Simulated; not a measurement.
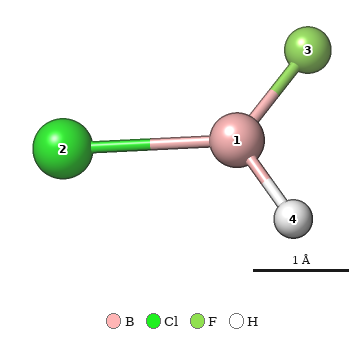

**Figure 1.** The starting structure (ball-and-stick view, seen at an oblique angle; atoms are numbered from 1 in the order of the input). Bond lengths as drawn: B–Cl 1.88 Å, B–F 1.33 Å and B–H 1.15 Å.

# Molecular dynamics, with input and output: BHClF (part 1 of 2)

BHClF, computed with RKS PBE0-D4/STO-3G.

It belongs to a series of runs on one base structure; here: dynamics from the last frame of an earlier run. Figures and captions count atoms from 1; the log counts them from 0 in places.

The input
```yaml
crystal:
  periodic: [false, false, false]
  atoms:
    - { symbol: B, position_ang: [0.166374, 0.135826, -0.054053] }
    - { symbol: Cl, position_ang: [0.119704, -0.18534, 1.799491] }
    - { symbol: F, position_ang: [1.186011, -0.322207, -0.766485] }
    - { symbol: H, position_ang: [-0.501055, 0.887729, -0.604452] }
basis:
  gaussian: { orbitals: STO-3G }
hamiltonian:
  xc: pbe0
  dispersion: d4
md:
  timestep: 0.5
  n_steps: 100
  ensemble: nve
  temperature: 300.0
  initial_velocities: maxwell_boltzmann
  seed: 257082
```

Launch command:
```bash
dft run input.yaml --threads 1 --pin off --max-ram 2048MiB --backend cpu --events-out ev --progress --plain --runs-dir out
```

Log
```
Engine: dft, aarch64-unknown-linux-gnu
Functional definition: PBE0
  parameter a = 0.25
  parameter kappa = 0.804
  parameter beta = 0.06672455060314922
  exchange = (1 - a)*pbe_x(kappa = kappa, mu = beta*pi^2/3) + a*exact_x
  correlation = pbe_c(beta = beta)
272 factors; integrals over basis functions are off by at most 1.3e-5 eV
mean field evaluation 1: about -15742.2196 eV, gradient 1.7e1 eV
mean field evaluation 2: about -15742.1578 eV, gradient 2.0e1 eV
mean field evaluation 4: about -15743.5034 eV, gradient 8.0e-1 eV
mean field evaluation 8: about -15743.4885 eV, gradient 1.9e-3 eV
mean field -15743.48848068 eV, -578.5625303451 hartree, gradient 2.7e-5 eV, S^2 0.000000; 0 other end points of the search recorded, 0 dependent functions left out
the calculation of the forces begins
reference -15743.48849055 eV, -578.5625307079 hartree; 16, 16 occupied and 4, 4 virtual orbitals, 272 factors
md step     0: t =     0.00 fs  T =   300.0 K  F+E_penalty+E_count = -15743.52902446 eV  E_kin = 0.077556 eV  conserved = -15743.45146846 eV  (19 SCF iters)
these checks for a lower state are left out or cut short: starts, cluster_reference, orbital_swaps, neighbouring_geometries, increment
272 factors; integrals over basis functions are off by at most 1.3e-5 eV
mean field evaluation 16: about -15743.4931 eV, gradient 5.6e-5 eV
mean field -15743.49310352 eV, -578.5627002315 hartree, gradient 1.5e-5 eV, S^2 0.000000; 0 other end points of the search recorded, 0 dependent functions left out
the calculation of the forces begins
reference -15743.49311339 eV, -578.5627005942 hartree; 16, 16 occupied and 4, 4 virtual orbitals, 272 factors
md step     1: t =     0.50 fs  T =   318.6 K  F+E_penalty+E_count = -15743.53364743 eV  E_kin = 0.082377 eV  conserved = -15743.45127055 eV  (25 SCF iters)
[... from here on the SCF iterations and repeated set-up lines of each step are left out, up to the last step ...]
md step     2: t =     1.00 fs  T =   364.3 K  F+E_penalty+E_count = -15743.54538727 eV  E_kin = 0.094178 eV  conserved = -15743.45120974 eV  (25 SCF iters)
md step     3: t =     1.50 fs  T =   440.3 K  F+E_penalty+E_count = -15743.56515452 eV  E_kin = 0.113822 eV  conserved = -15743.45133237 eV  (25 SCF iters)
md step     4: t =     2.00 fs  T =   539.4 K  F+E_penalty+E_count = -15743.59104425 eV  E_kin = 0.139444 eV  conserved = -15743.45160000 eV  (24 SCF iters, 3 dispersion substeps)
md step     5: t =     2.50 fs  T =   646.1 K  F+E_penalty+E_count = -15743.61892866 eV  E_kin = 0.167018 eV  conserved = -15743.45191029 eV  (25 SCF iters, 3 dispersion substeps)
md step     6: t =     3.00 fs  T =   742.1 K  F+E_penalty+E_count = -15743.64401193 eV  E_kin = 0.191860 eV  conserved = -15743.45215219 eV  (25 SCF iters, 3 dispersion substeps)
md step     7: t =     3.50 fs  T =   813.4 K  F+E_penalty+E_count = -15743.66252556 eV  E_kin = 0.210268 eV  conserved = -15743.45225789 eV  (25 SCF iters, 3 dispersion substeps)
md step     8: t =     4.00 fs  T =   853.2 K  F+E_penalty+E_count = -15743.67279977 eV  E_kin = 0.220581 eV  conserved = -15743.45221850 eV  (25 SCF iters, 3 dispersion substeps)
md step     9: t =     4.50 fs  T =   864.0 K  F+E_penalty+E_count = -15743.67543369 eV  E_kin = 0.223362 eV  conserved = -15743.45207145 eV  (25 SCF iters, 3 dispersion substeps)
md step    10: t =     5.00 fs  T =   854.4 K  F+E_penalty+E_count = -15743.67274163 eV  E_kin = 0.220867 eV  conserved = -15743.45187426 eV  (24 SCF iters, 3 dispersion substeps)
md step    11: t =     5.50 fs  T =   836.2 K  F+E_penalty+E_count = -15743.66785954 eV  E_kin = 0.216176 eV  conserved = -15743.45168346 eV  (24 SCF iters, 3 dispersion substeps)
md step    12: t =     6.00 fs  T =   821.2 K  F+E_penalty+E_count = -15743.66384556 eV  E_kin = 0.212303 eV  conserved = -15743.45154289 eV  (23 SCF iters, 3 dispersion substeps)
md step    13: t =     6.50 fs  T =   818.1 K  F+E_penalty+E_count = -15743.66296734 eV  E_kin = 0.211487 eV  conserved = -15743.45148004 eV  (23 SCF iters, 3 dispersion substeps)
md step    14: t =     7.00 fs  T =   830.6 K  F+E_penalty+E_count = -15743.66624474 eV  E_kin = 0.214737 eV  conserved = -15743.45150777 eV  (23 SCF iters, 3 dispersion substeps)
md step    15: t =     7.50 fs  T =   857.3 K  F+E_penalty+E_count = -15743.67324741 eV  E_kin = 0.221624 eV  conserved = -15743.45162317 eV  (20 SCF iters, 3 dispersion substeps)
md step    16: t =     8.00 fs  T =   891.0 K  F+E_penalty+E_count = -15743.68214787 eV  E_kin = 0.230341 eV  conserved = -15743.45180671 eV  (23 SCF iters, 3 dispersion substeps)
md step    17: t =     8.50 fs  T =   920.7 K  F+E_penalty+E_count = -15743.69004542 eV  E_kin = 0.238024 eV  conserved = -15743.45202175 eV  (23 SCF iters, 3 dispersion substeps)
md step    18: t =     9.00 fs  T =   933.7 K  F+E_penalty+E_count = -15743.69358060 eV  E_kin = 0.241368 eV  conserved = -15743.45221210 eV  (23 SCF iters, 3 dispersion substeps)
md step    19: t =     9.50 fs  T =   918.8 K  F+E_penalty+E_count = -15743.68983609 eV  E_kin = 0.237525 eV  conserved = -15743.45231101 eV  (24 SCF iters, 3 dispersion substeps)
md step    20: t =    10.00 fs  T =   870.8 K  F+E_penalty+E_count = -15743.67738749 eV  E_kin = 0.225128 eV  conserved = -15743.45225935 eV  (24 SCF iters, 3 dispersion substeps)
md step    21: t =    10.50 fs  T =   793.6 K  F+E_penalty+E_count = -15743.65719309 eV  E_kin = 0.205155 eV  conserved = -15743.45203773 eV  (24 SCF iters, 3 dispersion substeps)
md step    22: t =    11.00 fs  T =   700.7 K  F+E_penalty+E_count = -15743.63283760 eV  E_kin = 0.181142 eV  conserved = -15743.45169529 eV  (24 SCF iters, 3 dispersion substeps)
md step    23: t =    11.50 fs  T =   612.6 K  F+E_penalty+E_count = -15743.60970967 eV  E_kin = 0.158357 eV  conserved = -15743.45135295 eV  (24 SCF iters, 3 dispersion substeps)
md step    24: t =    12.00 fs  T =   549.2 K  F+E_penalty+E_count = -15743.59312809 eV  E_kin = 0.141973 eV  conserved = -15743.45115504 eV  (24 SCF iters, 3 dispersion substeps)
md step    25: t =    12.50 fs  T =   522.1 K  F+E_penalty+E_count = -15743.58615441 eV  E_kin = 0.134964 eV  conserved = -15743.45119023 eV  (24 SCF iters, 3 dispersion substeps)
md step    26: t =    13.00 fs  T =   529.3 K  F+E_penalty+E_count = -15743.58826452 eV  E_kin = 0.136829 eV  conserved = -15743.45143573 eV  (24 SCF iters, 3 dispersion substeps)
md step    27: t =    13.50 fs  T =   556.7 K  F+E_penalty+E_count = -15743.59568944 eV  E_kin = 0.143918 eV  conserved = -15743.45177191 eV  (24 SCF iters, 3 dispersion substeps)
md step    28: t =    14.00 fs  T =   584.7 K  F+E_penalty+E_count = -15743.60321397 eV  E_kin = 0.151159 eV  conserved = -15743.45205477 eV  (23 SCF iters, 3 dispersion substeps)
md step    29: t =    14.50 fs  T =   596.4 K  F+E_penalty+E_count = -15743.60637393 eV  E_kin = 0.154186 eV  conserved = -15743.45218828 eV  (23 SCF iters, 3 dispersion substeps)
md step    30: t =    15.00 fs  T =   583.4 K  F+E_penalty+E_count = -15743.60296643 eV  E_kin = 0.150813 eV  conserved = -15743.45215362 eV  (23 SCF iters, 3 dispersion substeps)
md step    31: t =    15.50 fs  T =   547.0 K  F+E_penalty+E_count = -15743.59340958 eV  E_kin = 0.141418 eV  conserved = -15743.45199147 eV  (24 SCF iters, 3 dispersion substeps)
md step    32: t =    16.00 fs  T =   496.6 K  F+E_penalty+E_count = -15743.58015853 eV  E_kin = 0.128389 eV  conserved = -15743.45176939 eV  (20 SCF iters, 3 dispersion substeps)
md step    33: t =    16.50 fs  T =   445.3 K  F+E_penalty+E_count = -15743.56666862 eV  E_kin = 0.115115 eV  conserved = -15743.45155342 eV  (24 SCF iters, 3 dispersion substeps)
md step    34: t =    17.00 fs  T =   406.0 K  F+E_penalty+E_count = -15743.55634655 eV  E_kin = 0.104953 eV  conserved = -15743.45139358 eV  (24 SCF iters, 3 dispersion substeps)
md step    35: t =    17.50 fs  T =   388.4 K  F+E_penalty+E_count = -15743.55173454 eV  E_kin = 0.100414 eV  conserved = -15743.45132014 eV  (24 SCF iters, 3 dispersion substeps)
md step    36: t =    18.00 fs  T =   397.1 K  F+E_penalty+E_count = -15743.55400548 eV  E_kin = 0.102661 eV  conserved = -15743.45134479 eV  (24 SCF iters, 3 dispersion substeps)
md step    37: t =    18.50 fs  T =   430.5 K  F+E_penalty+E_count = -15743.56276392 eV  E_kin = 0.111302 eV  conserved = -15743.45146235 eV  (24 SCF iters, 3 dispersion substeps)
md step    38: t =    19.00 fs  T =   481.5 K  F+E_penalty+E_count = -15743.57613221 eV  E_kin = 0.124482 eV  conserved = -15743.45165018 eV  (24 SCF iters, 3 dispersion substeps)
md step    39: t =    19.50 fs  T =   538.7 K  F+E_penalty+E_count = -15743.59112258 eV  E_kin = 0.139254 eV  conserved = -15743.45186831 eV  (24 SCF iters, 3 dispersion substeps)
md step    40: t =    20.00 fs  T =   588.9 K  F+E_penalty+E_count = -15743.60429731 eV  E_kin = 0.152237 eV  conserved = -15743.45205990 eV  (23 SCF iters, 3 dispersion substeps)
md step    41: t =    20.50 fs  T =   620.9 K  F+E_penalty+E_count = -15743.61268342 eV  E_kin = 0.160524 eV  conserved = -15743.45215936 eV  (23 SCF iters, 3 dispersion substeps)
md step    42: t =    21.00 fs  T =   629.3 K  F+E_penalty+E_count = -15743.61479150 eV  E_kin = 0.162678 eV  conserved = -15743.45211398 eV  (23 SCF iters, 3 dispersion substeps)
md step    43: t =    21.50 fs  T =   617.0 K  F+E_penalty+E_count = -15743.61141179 eV  E_kin = 0.159499 eV  conserved = -15743.45191237 eV  (23 SCF iters, 3 dispersion substeps)
md step    44: t =    22.00 fs  T =   596.2 K  F+E_penalty+E_count = -15743.60574345 eV  E_kin = 0.154135 eV  conserved = -15743.45160836 eV  (23 SCF iters, 3 dispersion substeps)
md step    45: t =    22.50 fs  T =   584.9 K  F+E_penalty+E_count = -15743.60251390 eV  E_kin = 0.151196 eV  conserved = -15743.45131836 eV  (23 SCF iters, 3 dispersion substeps)
md step    46: t =    23.00 fs  T =   599.6 K  F+E_penalty+E_count = -15743.60618538 eV  E_kin = 0.155013 eV  conserved = -15743.45117244 eV  (23 SCF iters, 3 dispersion substeps)
md step    47: t =    23.50 fs  T =   648.9 K  F+E_penalty+E_count = -15743.61898568 eV  E_kin = 0.167742 eV  conserved = -15743.45124353 eV  (23 SCF iters, 3 dispersion substeps)
md step    48: t =    24.00 fs  T =   728.4 K  F+E_penalty+E_count = -15743.63981107 eV  E_kin = 0.188308 eV  conserved = -15743.45150312 eV  (24 SCF iters, 3 dispersion substeps)
md step    49: t =    24.50 fs  T =   823.2 K  F+E_penalty+E_count = -15743.66464784 eV  E_kin = 0.212808 eV  conserved = -15743.45183969 eV  (20 SCF iters, 3 dispersion substeps)
md step    50: t =    25.00 fs  T =   913.4 K  F+E_penalty+E_count = -15743.68824776 eV  E_kin = 0.236124 eV  conserved = -15743.45212407 eV  (24 SCF iters, 3 dispersion substeps)
md step    51: t =    25.50 fs  T =   981.9 K  F+E_penalty+E_count = -15743.70610145 eV  E_kin = 0.253830 eV  conserved = -15743.45227111 eV  (24 SCF iters, 3 dispersion substeps)
md step    52: t =    26.00 fs  T =  1019.3 K  F+E_penalty+E_count = -15743.71577914 eV  E_kin = 0.263515 eV  conserved = -15743.45226379 eV  (24 SCF iters, 3 dispersion substeps)
md step    53: t =    26.50 fs  T =  1025.5 K  F+E_penalty+E_count = -15743.71725690 eV  E_kin = 0.265120 eV  conserved = -15743.45213695 eV  (24 SCF iters, 3 dispersion substeps)
md step    54: t =    27.00 fs  T =  1007.5 K  F+E_penalty+E_count = -15743.71241606 eV  E_kin = 0.260466 eV  conserved = -15743.45194988 eV  (23 SCF iters, 3 dispersion substeps)
md step    55: t =    27.50 fs  T =   976.2 K  F+E_penalty+E_count = -15743.70413532 eV  E_kin = 0.252374 eV  conserved = -15743.45176133 eV  (24 SCF iters, 3 dispersion substeps)
md step    56: t =    28.00 fs  T =   942.8 K  F+E_penalty+E_count = -15743.69535823 eV  E_kin = 0.243741 eV  conserved = -15743.45161686 eV  (24 SCF iters, 3 dispersion substeps)
md step    57: t =    28.50 fs  T =   916.0 K  F+E_penalty+E_count = -15743.68835173 eV  E_kin = 0.236807 eV  conserved = -15743.45154507 eV  (24 SCF iters, 3 dispersion substeps)
md step    58: t =    29.00 fs  T =   900.0 K  F+E_penalty+E_count = -15743.68423113 eV  E_kin = 0.232673 eV  conserved = -15743.45155793 eV  (24 SCF iters, 3 dispersion substeps)
md step    59: t =    29.50 fs  T =   893.9 K  F+E_penalty+E_count = -15743.68275487 eV  E_kin = 0.231102 eV  conserved = -15743.45165306 eV  (24 SCF iters, 3 dispersion substeps)
md step    60: t =    30.00 fs  T =   891.9 K  F+E_penalty+E_count = -15743.68237282 eV  E_kin = 0.230561 eV  conserved = -15743.45181152 eV  (25 SCF iters, 3 dispersion substeps)
md step    61: t =    30.50 fs  T =   884.0 K  F+E_penalty+E_count = -15743.68053790 eV  E_kin = 0.228540 eV  conserved = -15743.45199803 eV  (25 SCF iters, 3 dispersion substeps)
md step    62: t =    31.00 fs  T =   859.2 K  F+E_penalty+E_count = -15743.67428544 eV  E_kin = 0.222124 eV  conserved = -15743.45216152 eV  (25 SCF iters, 3 dispersion substeps)
md step    63: t =    31.50 fs  T =   807.7 K  F+E_penalty+E_count = -15743.66105510 eV  E_kin = 0.208813 eV  conserved = -15743.45224235 eV  (25 SCF iters, 3 dispersion substeps)
md step    64: t =    32.00 fs  T =   725.0 K  F+E_penalty+E_count = -15743.63962610 eV  E_kin = 0.187436 eV  conserved = -15743.45218978 eV  (25 SCF iters, 3 dispersion substeps)
md step    65: t =    32.50 fs  T =   614.6 K  F+E_penalty+E_count = -15743.61088458 eV  E_kin = 0.158896 eV  conserved = -15743.45198853 eV  (25 SCF iters, 3 dispersion substeps)
md step    66: t =    33.00 fs  T =   488.7 K  F+E_penalty+E_count = -15743.57802175 eV  E_kin = 0.126341 eV  conserved = -15743.45168083 eV  (20 SCF iters, 3 dispersion substeps)
md step    67: t =    33.50 fs  T =   365.4 K  F+E_penalty+E_count = -15743.54583895 eV  E_kin = 0.094472 eV  conserved = -15743.45136662 eV  (25 SCF iters, 3 dispersion substeps)
md step    68: t =    34.00 fs  T =   263.2 K  F+E_penalty+E_count = -15743.51920219 eV  E_kin = 0.068038 eV  conserved = -15743.45116389 eV  (25 SCF iters, 3 dispersion substeps)
md step    69: t =    34.50 fs  T =   193.8 K  F+E_penalty+E_count = -15743.50124968 eV  E_kin = 0.050103 eV  conserved = -15743.45114639 eV  (25 SCF iters, 3 dispersion substeps)
md step    70: t =    35.00 fs  T =   158.5 K  F+E_penalty+E_count = -15743.49227476 eV  E_kin = 0.040974 eV  conserved = -15743.45130062 eV  (25 SCF iters, 3 dispersion substeps)
md step    71: t =    35.50 fs  T =   148.5 K  F+E_penalty+E_count = -15743.48991496 eV  E_kin = 0.038379 eV  conserved = -15743.45153627 eV  (18 SCF iters, 3 dispersion substeps)
md step    72: t =    36.00 fs  T =   149.9 K  F+E_penalty+E_count = -15743.49050190 eV  E_kin = 0.038761 eV  conserved = -15743.45174093 eV  (18 SCF iters, 3 dispersion substeps)
md step    73: t =    36.50 fs  T =   150.6 K  F+E_penalty+E_count = -15743.49077368 eV  E_kin = 0.038937 eV  conserved = -15743.45183623 eV  (19 SCF iters, 3 dispersion substeps)
md step    74: t =    37.00 fs  T =   144.3 K  F+E_penalty+E_count = -15743.48910380 eV  E_kin = 0.037299 eV  conserved = -15743.45180433 eV  (19 SCF iters, 3 dispersion substeps)
md step    75: t =    37.50 fs  T =   132.2 K  F+E_penalty+E_count = -15743.48584311 eV  E_kin = 0.034168 eV  conserved = -15743.45167480 eV  (18 SCF iters, 3 dispersion substeps)
md step    76: t =    38.00 fs  T =   121.5 K  F+E_penalty+E_count = -15743.48290055 eV  E_kin = 0.031399 eV  conserved = -15743.45150165 eV  (18 SCF iters, 3 dispersion substeps)
md step    77: t =    38.50 fs  T =   122.2 K  F+E_penalty+E_count = -15743.48292246 eV  E_kin = 0.031583 eV  conserved = -15743.45133949 eV  (19 SCF iters, 3 dispersion substeps)
md step    78: t =    39.00 fs  T =   143.9 K  F+E_penalty+E_count = -15743.48843009 eV  E_kin = 0.037199 eV  conserved = -15743.45123086 eV  (18 SCF iters, 3 dispersion substeps)
md step    79: t =    39.50 fs  T =   193.1 K  F+E_penalty+E_count = -15743.50113038 eV  E_kin = 0.049929 eV  conserved = -15743.45120165 eV  (19 SCF iters, 3 dispersion substeps)
md step    80: t =    40.00 fs  T =   271.6 K  F+E_penalty+E_count = -15743.52148614 eV  E_kin = 0.070225 eV  conserved = -15743.45126107 eV  (25 SCF iters, 3 dispersion substeps)
md step    81: t =    40.50 fs  T =   375.8 K  F+E_penalty+E_count = -15743.54855824 eV  E_kin = 0.097156 eV  conserved = -15743.45140232 eV  (25 SCF iters, 3 dispersion substeps)
md step    82: t =    41.00 fs  T =   497.1 K  F+E_penalty+E_count = -15743.58011256 eV  E_kin = 0.128510 eV  conserved = -15743.45160281 eV  (25 SCF iters, 3 dispersion substeps)
md step    83: t =    41.50 fs  T =   623.4 K  F+E_penalty+E_count = -15743.61298666 eV  E_kin = 0.161162 eV  conserved = -15743.45182451 eV  (25 SCF iters, 3 dispersion substeps)
md step    84: t =    42.00 fs  T =   741.5 K  F+E_penalty+E_count = -15743.64370172 eV  E_kin = 0.191684 eV  conserved = -15743.45201781 eV  (24 SCF iters, 3 dispersion substeps)
md step    85: t =    42.50 fs  T =   839.9 K  F+E_penalty+E_count = -15743.66925069 eV  E_kin = 0.217120 eV  conserved = -15743.45213030 eV  (20 SCF iters, 3 dispersion substeps)
md step    86: t =    43.00 fs  T =   912.0 K  F+E_penalty+E_count = -15743.68790021 eV  E_kin = 0.235773 eV  conserved = -15743.45212675 eV  (24 SCF iters, 3 dispersion substeps)
md step    87: t =    43.50 fs  T =   958.2 K  F+E_penalty+E_count = -15743.69971789 eV  E_kin = 0.247708 eV  conserved = -15743.45200967 eV  (24 SCF iters, 3 dispersion substeps)
md step    88: t =    44.00 fs  T =   985.2 K  F+E_penalty+E_count = -15743.70651125 eV  E_kin = 0.254681 eV  conserved = -15743.45182979 eV  (24 SCF iters, 3 dispersion substeps)
md step    89: t =    44.50 fs  T =  1003.2 K  F+E_penalty+E_count = -15743.71102904 eV  E_kin = 0.259355 eV  conserved = -15743.45167435 eV  (24 SCF iters, 3 dispersion substeps)
md step    90: t =    45.00 fs  T =  1021.3 K  F+E_penalty+E_count = -15743.71564545 eV  E_kin = 0.264021 eV  conserved = -15743.45162475 eV  (24 SCF iters, 3 dispersion substeps)
md step    91: t =    45.50 fs  T =  1042.2 K  F+E_penalty+E_count = -15743.72114708 eV  E_kin = 0.269438 eV  conserved = -15743.45170930 eV  (23 SCF iters, 3 dispersion substeps)
md step    92: t =    46.00 fs  T =  1061.5 K  F+E_penalty+E_count = -15743.72630178 eV  E_kin = 0.274414 eV  conserved = -15743.45188747 eV  (24 SCF iters, 3 dispersion substeps)
md step    93: t =    46.50 fs  T =  1069.1 K  F+E_penalty+E_count = -15743.72845971 eV  E_kin = 0.276386 eV  conserved = -15743.45207363 eV  (24 SCF iters, 3 dispersion substeps)
md step    94: t =    47.00 fs  T =  1054.6 K  F+E_penalty+E_count = -15743.72483140 eV  E_kin = 0.272647 eV  conserved = -15743.45218473 eV  (24 SCF iters, 3 dispersion substeps)
md step    95: t =    47.50 fs  T =  1011.8 K  F+E_penalty+E_count = -15743.71374482 eV  E_kin = 0.261566 eV  conserved = -15743.45217847 eV  (24 SCF iters, 3 dispersion substeps)
md step    96: t =    48.00 fs  T =   941.0 K  F+E_penalty+E_count = -15743.69532073 eV  E_kin = 0.243261 eV  conserved = -15743.45205964 eV  (24 SCF iters, 3 dispersion substeps)
md step    97: t =    48.50 fs  T =   849.3 K  F+E_penalty+E_count = -15743.67142454 eV  E_kin = 0.219557 eV  conserved = -15743.45186722 eV  (24 SCF iters, 3 dispersion substeps)
md step    98: t =    49.00 fs  T =   748.2 K  F+E_penalty+E_count = -15743.64508386 eV  E_kin = 0.193431 eV  conserved = -15743.45165284 eV  (24 SCF iters, 3 dispersion substeps)
md step    99: t =    49.50 fs  T =   650.7 K  F+E_penalty+E_count = -15743.61968847 eV  E_kin = 0.168224 eV  conserved = -15743.45146435 eV  (24 SCF iters, 3 dispersion substeps)
these checks for a lower state are left out or cut short: starts, cluster_reference, orbital_swaps, neighbouring_geometries, increment
272 factors; integrals over basis functions are off by at most 1.3e-5 eV
mean field evaluation 768: about -15743.5570 eV, gradient 2.4e-4 eV
mean field -15743.55698176 eV, -578.5650477133 hartree, gradient 1.3e-5 eV, S^2 0.000000; 0 other end points of the search recorded, 0 dependent functions left out
the calculation of the forces begins
reference -15743.55699166 eV, -578.5650480772 hartree; 16, 16 occupied and 4, 4 virtual orbitals, 272 factors
272 factors; integrals over basis functions are off by at most 1.3e-5 eV
mean field -15743.55698176 eV, -578.5650477133 hartree, gradient 1.3e-5 eV, S^2 0.000000; 1 other end points of the search recorded, 0 dependent functions left out
the calculation of the forces begins
reference -15743.55699166 eV, -578.5650480772 hartree; 16, 16 occupied and 4, 4 virtual orbitals, 272 factors
md step   100: t =    50.00 fs  T =   568.2 K  F+E_penalty+E_count = -15743.59823163 eV  E_kin = 0.146894 eV  conserved = -15743.45133734 eV  (20 SCF iters, 3 dispersion substeps)
```

Run time: the PBE0-D4/STO-3G dynamics run behind this (4 atoms in its input) took 54 s of wall time on one thread of Arm Neoverse V1, with a peak memory of 0.073 GiB. The host was shared, and the program was a development build.
